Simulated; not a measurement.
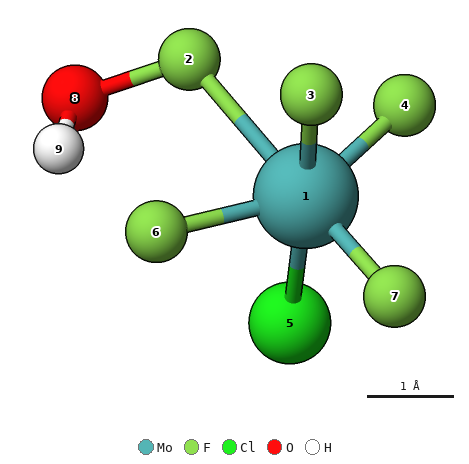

*The structure as given in the input (ball-and-stick view, seen at a tilt; atoms are numbered from 1 in the order of the input). Sticks mark near contacts.*

**Molecular dynamics of MoHClOF₅ (part 1 of 2)**

The run: molecular dynamics of MoHClOF₅, multiplicity 2. Method and program: UKS PBE/def2-SVP.

It belongs to a series of runs on one base structure; here: dynamics from the highest image of the converged band. Figures and captions count atoms from 1; the log counts them from 0 in places.

### What the program printed
```
Engine: dft, aarch64-unknown-linux-gnu
Functional definition: PBE
  parameter kappa = 0.804
  parameter beta = 0.06672455060314922
  exchange = pbe_x(kappa = kappa, mu = beta*pi^2/3)
  correlation = pbe_c(beta = beta)
1439 factors; their error is unknown
mean field evaluation 1: about -29983.5227 eV, gradient 5.4e1 eV
mean field evaluation 2: about -29664.3564 eV, gradient 2.5e2 eV
mean field evaluation 4: about -29988.1962 eV, gradient 3.5e1 eV
mean field evaluation 8: about -29993.4515 eV, gradient 5.5e0 eV
mean field evaluation 16: about -29993.5090 eV, gradient 4.0e-2 eV
mean field evaluation 32: about -29993.5090 eV, gradient 3.7e-5 eV
mean field evaluation 64: about -29993.1488 eV, gradient 3.6e-1 eV
mean field -29993.50898075 eV, -1102.2411247121 hartree, gradient 9.8e-6 eV, S^2 0.753387; 9 other end points of the search recorded, 0 dependent functions left out
the calculation of the forces begins
reference -29993.50905541 eV, -1102.2411274556 hartree; 43, 42 occupied and 95, 96 virtual orbitals, 1439 factors
md step     0: t =     0.00 fs  T =   100.0 K  F+E_penalty+E_count = -29993.50898075 eV  E_kin = 0.090482 eV  conserved = -29993.41849875 eV  (173 SCF iters)
these checks for a lower state are left out or cut short: starts, cluster_reference, orbital_swaps, neighbouring_geometries, increment
1439 factors; their error is unknown
mean field -29993.50801731 eV, -1102.2410893063 hartree, gradient 1.4e-5 eV, S^2 0.753378; 0 other end points of the search recorded, 0 dependent functions left out
[... from here on the field's lines of each further geometry are left out, up to the last ...]
md step     1: t =     0.50 fs  T =    99.0 K  F+E_penalty+E_count = -29993.50801731 eV  E_kin = 0.089541 eV  conserved = -29993.41847662 eV  (53 SCF iters)
md step     2: t =     1.00 fs  T =    96.3 K  F+E_penalty+E_count = -29993.50558063 eV  E_kin = 0.087152 eV  conserved = -29993.41842888 eV  (53 SCF iters)
md step     3: t =     1.50 fs  T =    92.9 K  F+E_penalty+E_count = -29993.50239068 eV  E_kin = 0.084016 eV  conserved = -29993.41837438 eV  (53 SCF iters)
md step     4: t =     2.00 fs  T =    89.4 K  F+E_penalty+E_count = -29993.49927256 eV  E_kin = 0.080936 eV  conserved = -29993.41833647 eV  (53 SCF iters)
md step     5: t =     2.50 fs  T =    86.7 K  F+E_penalty+E_count = -29993.49680314 eV  E_kin = 0.078473 eV  conserved = -29993.41833033 eV  (54 SCF iters)
md step     6: t =     3.00 fs  T =    84.8 K  F+E_penalty+E_count = -29993.49508034 eV  E_kin = 0.076726 eV  conserved = -29993.41835468 eV  (54 SCF iters)
md step     7: t =     3.50 fs  T =    83.3 K  F+E_penalty+E_count = -29993.49374137 eV  E_kin = 0.075349 eV  conserved = -29993.41839278 eV  (53 SCF iters)
md step     8: t =     4.00 fs  T =    81.6 K  F+E_penalty+E_count = -29993.49221272 eV  E_kin = 0.073790 eV  conserved = -29993.41842278 eV  (53 SCF iters)
md step     9: t =     4.50 fs  T =    79.1 K  F+E_penalty+E_count = -29993.49004226 eV  E_kin = 0.071613 eV  conserved = -29993.41842918 eV  (53 SCF iters)
md step    10: t =     5.00 fs  T =    76.0 K  F+E_penalty+E_count = -29993.48713856 eV  E_kin = 0.068730 eV  conserved = -29993.41840894 eV  (53 SCF iters)
md step    11: t =     5.50 fs  T =    72.3 K  F+E_penalty+E_count = -29993.48382085 eV  E_kin = 0.065450 eV  conserved = -29993.41837092 eV  (53 SCF iters)
md step    12: t =     6.00 fs  T =    68.9 K  F+E_penalty+E_count = -29993.48068838 eV  E_kin = 0.062359 eV  conserved = -29993.41832970 eV  (53 SCF iters)
md step    13: t =     6.50 fs  T =    66.4 K  F+E_penalty+E_count = -29993.47839250 eV  E_kin = 0.060093 eV  conserved = -29993.41829996 eV  (47 SCF iters)
md step    14: t =     7.00 fs  T =    65.3 K  F+E_penalty+E_count = -29993.47740400 eV  E_kin = 0.059113 eV  conserved = -29993.41829137 eV  (47 SCF iters)
md step    15: t =     7.50 fs  T =    65.8 K  F+E_penalty+E_count = -29993.47785238 eV  E_kin = 0.059544 eV  conserved = -29993.41830825 eV  (47 SCF iters)
md step    16: t =     8.00 fs  T =    67.6 K  F+E_penalty+E_count = -29993.47946978 eV  E_kin = 0.061124 eV  conserved = -29993.41834582 eV  (47 SCF iters)
md step    17: t =     8.50 fs  T =    69.9 K  F+E_penalty+E_count = -29993.48166144 eV  E_kin = 0.063268 eV  conserved = -29993.41839312 eV  (53 SCF iters)
md step    18: t =     9.00 fs  T =    72.1 K  F+E_penalty+E_count = -29993.48368050 eV  E_kin = 0.065245 eV  conserved = -29993.41843505 eV  (53 SCF iters)
md step    19: t =     9.50 fs  T =    73.4 K  F+E_penalty+E_count = -29993.48486715 eV  E_kin = 0.066410 eV  conserved = -29993.41845699 eV  (53 SCF iters)
md step    20: t =    10.00 fs  T =    73.4 K  F+E_penalty+E_count = -29993.48487623 eV  E_kin = 0.066426 eV  conserved = -29993.41845012 eV  (53 SCF iters)
md step    21: t =    10.50 fs  T =    72.3 K  F+E_penalty+E_count = -29993.48380375 eV  E_kin = 0.065385 eV  conserved = -29993.41841864 eV  (53 SCF iters)
md step    22: t =    11.00 fs  T =    70.5 K  F+E_penalty+E_count = -29993.48212901 eV  E_kin = 0.063751 eV  conserved = -29993.41837770 eV  (53 SCF iters)
md step    23: t =    11.50 fs  T =    68.7 K  F+E_penalty+E_count = -29993.48047711 eV  E_kin = 0.062129 eV  conserved = -29993.41834835 eV  (53 SCF iters)
md step    24: t =    12.00 fs  T =    67.4 K  F+E_penalty+E_count = -29993.47929673 eV  E_kin = 0.060951 eV  conserved = -29993.41834623 eV  (48 SCF iters)
md step    25: t =    12.50 fs  T =    66.6 K  F+E_penalty+E_count = -29993.47862333 eV  E_kin = 0.060251 eV  conserved = -29993.41837228 eV  (48 SCF iters)
md step    26: t =    13.00 fs  T =    65.9 K  F+E_penalty+E_count = -29993.47806411 eV  E_kin = 0.059652 eV  conserved = -29993.41841221 eV  (48 SCF iters)
md step    27: t =    13.50 fs  T =    64.7 K  F+E_penalty+E_count = -29993.47701335 eV  E_kin = 0.058568 eV  conserved = -29993.41844546 eV  (52 SCF iters)
md step    28: t =    14.00 fs  T =    62.5 K  F+E_penalty+E_count = -29993.47496980 eV  E_kin = 0.056515 eV  conserved = -29993.41845485 eV  (52 SCF iters)
md step    29: t =    14.50 fs  T =    59.0 K  F+E_penalty+E_count = -29993.47179224 eV  E_kin = 0.053357 eV  conserved = -29993.41843568 eV  (52 SCF iters)
md step    30: t =    15.00 fs  T =    54.6 K  F+E_penalty+E_count = -29993.46777700 eV  E_kin = 0.049382 eV  conserved = -29993.41839535 eV  (47 SCF iters)
md step    31: t =    15.50 fs  T =    50.0 K  F+E_penalty+E_count = -29993.46355365 eV  E_kin = 0.045206 eV  conserved = -29993.41834766 eV  (48 SCF iters)
md step    32: t =    16.00 fs  T =    45.9 K  F+E_penalty+E_count = -29993.45987025 eV  E_kin = 0.041563 eV  conserved = -29993.41830762 eV  (47 SCF iters)
md step    33: t =    16.50 fs  T =    43.2 K  F+E_penalty+E_count = -29993.45735737 eV  E_kin = 0.039071 eV  conserved = -29993.41828665 eV  (41 SCF iters)
md step    34: t =    17.00 fs  T =    42.1 K  F+E_penalty+E_count = -29993.45634603 eV  E_kin = 0.038056 eV  conserved = -29993.41829002 eV  (40 SCF iters)
md step    35: t =    17.50 fs  T =    42.5 K  F+E_penalty+E_count = -29993.45678364 eV  E_kin = 0.038468 eV  conserved = -29993.41831589 eV  (44 SCF iters)
md step    36: t =    18.00 fs  T =    44.1 K  F+E_penalty+E_count = -29993.45826460 eV  E_kin = 0.039909 eV  conserved = -29993.41835563 eV  (45 SCF iters)
md step    37: t =    18.50 fs  T =    46.2 K  F+E_penalty+E_count = -29993.46016920 eV  E_kin = 0.041774 eV  conserved = -29993.41839562 eV  (46 SCF iters)
md step    38: t =    19.00 fs  T =    48.0 K  F+E_penalty+E_count = -29993.46187978 eV  E_kin = 0.043459 eV  conserved = -29993.41842116 eV  (48 SCF iters)
md step    39: t =    19.50 fs  T =    49.3 K  F+E_penalty+E_count = -29993.46301117 eV  E_kin = 0.044590 eV  conserved = -29993.41842157 eV  (48 SCF iters)
md step    40: t =    20.00 fs  T =    49.9 K  F+E_penalty+E_count = -29993.46356859 eV  E_kin = 0.045172 eV  conserved = -29993.41839675 eV  (48 SCF iters)
md step    41: t =    20.50 fs  T =    50.4 K  F+E_penalty+E_count = -29993.46394319 eV  E_kin = 0.045584 eV  conserved = -29993.41835927 eV  (48 SCF iters)
md step    42: t =    21.00 fs  T =    51.3 K  F+E_penalty+E_count = -29993.46471413 eV  E_kin = 0.046384 eV  conserved = -29993.41833053 eV  (48 SCF iters)
md step    43: t =    21.50 fs  T =    53.0 K  F+E_penalty+E_count = -29993.46632358 eV  E_kin = 0.047995 eV  conserved = -29993.41832875 eV  (48 SCF iters)
md step    44: t =    22.00 fs  T =    55.7 K  F+E_penalty+E_count = -29993.46879247 eV  E_kin = 0.050433 eV  conserved = -29993.41835982 eV  (47 SCF iters)
md step    45: t =    22.50 fs  T =    58.8 K  F+E_penalty+E_count = -29993.47163728 eV  E_kin = 0.053225 eV  conserved = -29993.41841199 eV  (48 SCF iters)
md step    46: t =    23.00 fs  T =    61.4 K  F+E_penalty+E_count = -29993.47404985 eV  E_kin = 0.055587 eV  conserved = -29993.41846273 eV  (48 SCF iters)
md step    47: t =    23.50 fs  T =    62.7 K  F+E_penalty+E_count = -29993.47524135 eV  E_kin = 0.056750 eV  conserved = -29993.41849094 eV  (53 SCF iters)
md step    48: t =    24.00 fs  T =    62.2 K  F+E_penalty+E_count = -29993.47476809 eV  E_kin = 0.056282 eV  conserved = -29993.41848658 eV  (53 SCF iters)
md step    49: t =    24.50 fs  T =    59.9 K  F+E_penalty+E_count = -29993.47269048 eV  E_kin = 0.054237 eV  conserved = -29993.41845343 eV  (53 SCF iters)
md step    50: t =    25.00 fs  T =    56.5 K  F+E_penalty+E_count = -29993.46952141 eV  E_kin = 0.051117 eV  conserved = -29993.41840483 eV  (49 SCF iters)
md step    51: t =    25.50 fs  T =    52.7 K  F+E_penalty+E_count = -29993.46602045 eV  E_kin = 0.047663 eV  conserved = -29993.41835749 eV  (48 SCF iters)
md step    52: t =    26.00 fs  T =    49.3 K  F+E_penalty+E_count = -29993.46293118 eV  E_kin = 0.044606 eV  conserved = -29993.41832563 eV  (47 SCF iters)
md step    53: t =    26.50 fs  T =    46.9 K  F+E_penalty+E_count = -29993.46075384 eV  E_kin = 0.042436 eV  conserved = -29993.41831801 eV  (47 SCF iters)
md step    54: t =    27.00 fs  T =    45.6 K  F+E_penalty+E_count = -29993.45961126 eV  E_kin = 0.041277 eV  conserved = -29993.41833473 eV  (47 SCF iters)
md step    55: t =    27.50 fs  T =    45.2 K  F+E_penalty+E_count = -29993.45924228 eV  E_kin = 0.040874 eV  conserved = -29993.41836855 eV  (46 SCF iters)
md step    56: t =    28.00 fs  T =    45.0 K  F+E_penalty+E_count = -29993.45911999 eV  E_kin = 0.040714 eV  conserved = -29993.41840573 eV  (48 SCF iters)
md step    57: t =    28.50 fs  T =    44.5 K  F+E_penalty+E_count = -29993.45867154 eV  E_kin = 0.040242 eV  conserved = -29993.41842965 eV  (48 SCF iters)
md step    58: t =    29.00 fs  T =    43.2 K  F+E_penalty+E_count = -29993.45753883 eV  E_kin = 0.039112 eV  conserved = -29993.41842695 eV  (55 SCF iters)
md step    59: t =    29.50 fs  T =    41.3 K  F+E_penalty+E_count = -29993.45578385 eV  E_kin = 0.037390 eV  conserved = -29993.41839393 eV  (47 SCF iters)
the calculation of the forces begins
reference -29993.45400855 eV, -1102.2391045210 hartree; 43, 42 occupied and 95, 96 virtual orbitals, 1439 factors
1439 factors; their error is unknown
mean field evaluation 832: about -29993.4539 eV, gradient 6.9e-4 eV
mean field evaluation 864: about -29993.4330 eV, gradient 1.8e0 eV
mean field -29993.45393423 eV, -1102.2391017898 hartree, gradient 9.5e-6 eV, S^2 0.753202; 8 other end points of the search recorded, 0 dependent functions left out
the calculation of the forces begins
reference -29993.45400855 eV, -1102.2391045210 hartree; 43, 42 occupied and 95, 96 virtual orbitals, 1439 factors
md step    60: t =    30.00 fs  T =    39.3 K  F+E_penalty+E_count = -29993.45393423 eV  E_kin = 0.035592 eV  conserved = -29993.41834187 eV  (153 SCF iters)
```

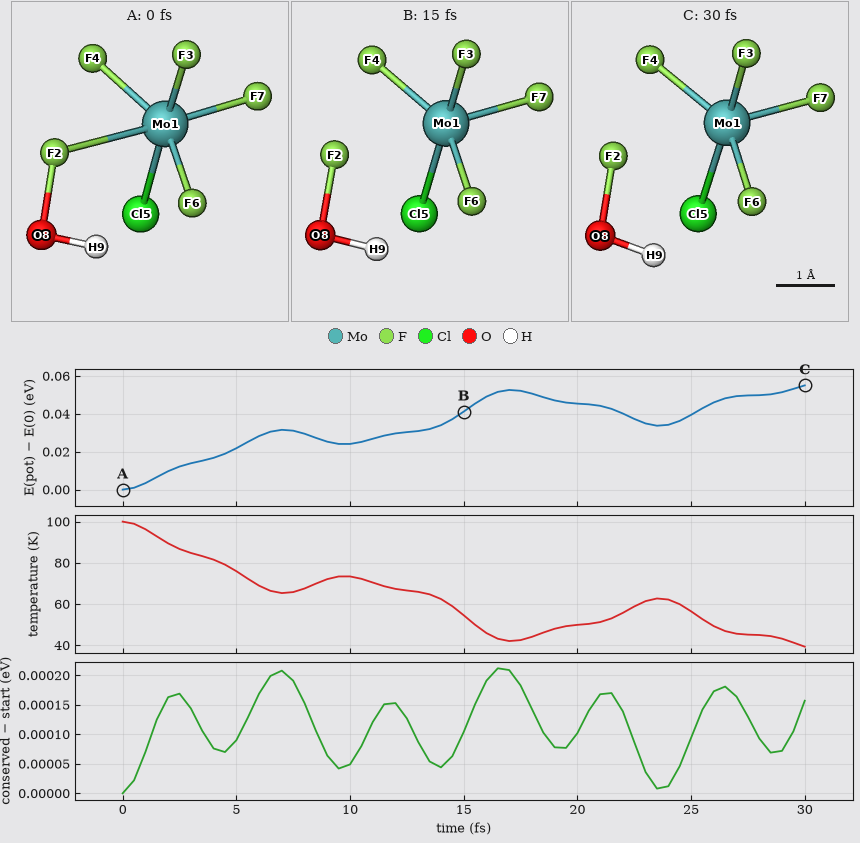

*Frames of the molecular dynamics (ball-and-stick, seen at a tilt) above the curves, on which the letters mark them.*

The trajectory kept here has 61 frames over 30 fs. The temperature starts at 100 K, ranges from 39 to 100 K and averages 50 K over the second half. The potential energy ends 0.055 eV above its first value. The conserved quantity stays within 0.00021 eV. After an unweighted best fit of the last frame on the first, the root-mean-square displacement is 0.08 Å, and H9 has moved furthest (0.18 Å).

```
Total energy: -29993.45400855 eV, -1102.2391045210 hartree
Atom 0 at    -0.041132     0.121081     0.004181 Å, force     0.055034     0.172125     0.510257 eV/Å
Atom 1 at     0.390395     0.362538     2.302326 Å, force    -0.054567    -0.209354     0.100990 eV/Å
Atom 2 at     1.768317    -0.374778    -0.168200 Å, force     0.031107     0.056460    -0.086277 eV/Å
Atom 3 at     0.457711     1.864404     0.290226 Å, force    -0.043634    -0.358929    -0.179626 eV/Å
Atom 4 at    -2.263331     0.675197     0.377872 Å, force    -0.016318    -0.055752    -0.100661 eV/Å
Atom 5 at    -0.308306    -1.553991     0.802901 Å, force    -0.129858     0.161693    -0.171779 eV/Å
Atom 6 at    -0.294383    -0.215363    -1.779818 Å, force    -0.018938    -0.016837    -0.030454 eV/Å
Atom 7 at    -0.354417    -0.432638     3.278878 Å, force     0.046923     0.498528     0.608844 eV/Å
Atom 8 at    -0.659822    -1.178395     2.714218 Å, force     0.130252    -0.247933    -0.651294 eV/Å
Dipole moment:    -0.165135    -0.194121     0.244327 e Å
```

### Trajectory as extended XYZ (Å, eV, eV/Å), 23 of the 61 frames kept, from step=0 to step=60
```
9
Properties=species:S:1:pos:R:3:forces:R:3 step=0 time_fs=0.0 energy=-29993.50898 temperature=100.0
Mo   -0.0451    0.1253    0.0394   -0.0017   0.0065   0.0021
F     0.4746    0.3378    2.2818    0.0109   0.0054  -0.0150
F     1.7568   -0.3905   -0.1646   -0.0009   0.0031  -0.0041
F     0.4486    1.8713    0.2213    0.0013  -0.0046  -0.0011
Cl   -2.2789    0.6556    0.3375    0.0037  -0.0039   0.0016
F    -0.3436   -1.5567    0.7970   -0.0035  -0.0009   0.0010
F    -0.2793   -0.1663   -1.7588    0.0028  -0.0010   0.0054
O    -0.3624   -0.4252    3.2424   -0.0154  -0.0081   0.0155
H    -0.4251   -1.2524    2.6911    0.0028   0.0034  -0.0054
9
Properties=species:S:1:pos:R:3:forces:R:3 step=3 time_fs=1.5 energy=-29993.50239 temperature=92.9
Mo   -0.0450    0.1255    0.0380   -0.0018  -0.1025  -0.0400
F     0.4696    0.3390    2.2820   -0.0119  -0.1016  -0.0273
F     1.7578   -0.3902   -0.1644   -0.0102   0.0138  -0.0102
F     0.4477    1.8672    0.2248    0.0365   0.1104   0.0060
Cl   -2.2778    0.6567    0.3397   -0.0126  -0.0047  -0.0006
F    -0.3402   -1.5541    0.7964   -0.0305  -0.0319   0.0051
F    -0.2801   -0.1689   -1.7605    0.0059   0.0059   0.0222
O    -0.3604   -0.4261    3.2434   -0.0318   0.4932   0.4646
H    -0.4616   -1.2440    2.7067    0.0566  -0.3827  -0.4200
9
Properties=species:S:1:pos:R:3:forces:R:3 step=5 time_fs=2.5 energy=-29993.49680 temperature=86.7
Mo   -0.0450    0.1256    0.0370    0.0007  -0.1619  -0.0699
F     0.4663    0.3398    2.2821   -0.0271  -0.1606  -0.0343
F     1.7585   -0.3900   -0.1642   -0.0158   0.0201  -0.0139
F     0.4472    1.8646    0.2271    0.0596   0.1846   0.0107
Cl   -2.2770    0.6574    0.3411   -0.0238  -0.0055  -0.0021
F    -0.3380   -1.5524    0.7960   -0.0491  -0.0612   0.0136
F    -0.2806   -0.1707   -1.7616    0.0068   0.0096   0.0325
O    -0.3592   -0.4264    3.2444   -0.0474   0.5735   0.5885
H    -0.4853   -1.2423    2.7126    0.0962  -0.3986  -0.5249
9
Properties=species:S:1:pos:R:3:forces:R:3 step=8 time_fs=4.0 energy=-29993.49221 temperature=81.6
Mo   -0.0449    0.1257    0.0355    0.0088  -0.2240  -0.1171
F     0.4613    0.3407    2.2823   -0.0451  -0.2183  -0.0370
F     1.7595   -0.3897   -0.1640   -0.0231   0.0282  -0.0191
F     0.4464    1.8608    0.2305    0.0928   0.2878   0.0171
Cl   -2.2759    0.6585    0.3433   -0.0410  -0.0076  -0.0048
F    -0.3347   -1.5500    0.7954   -0.0783  -0.1198   0.0359
F    -0.2815   -0.1733   -1.7632    0.0066   0.0134   0.0459
O    -0.3574   -0.4262    3.2466   -0.1298   0.2442   0.4509
H    -0.5189   -1.2462    2.7125    0.2090  -0.0039  -0.3719
```

Cost: the PBE/def2-SVP dynamics run behind this (9 atoms in its input) took 4.7 min on 4 threads of Arm Neoverse V1, with a peak memory of 0.28 GiB. Command: `dft run input.yaml --threads 4 --pin off --max-ram 5120MiB --backend cpu --events-out ev --progress --plain --runs-dir out`. The host was shared, so the time is rough. The program was a development build.
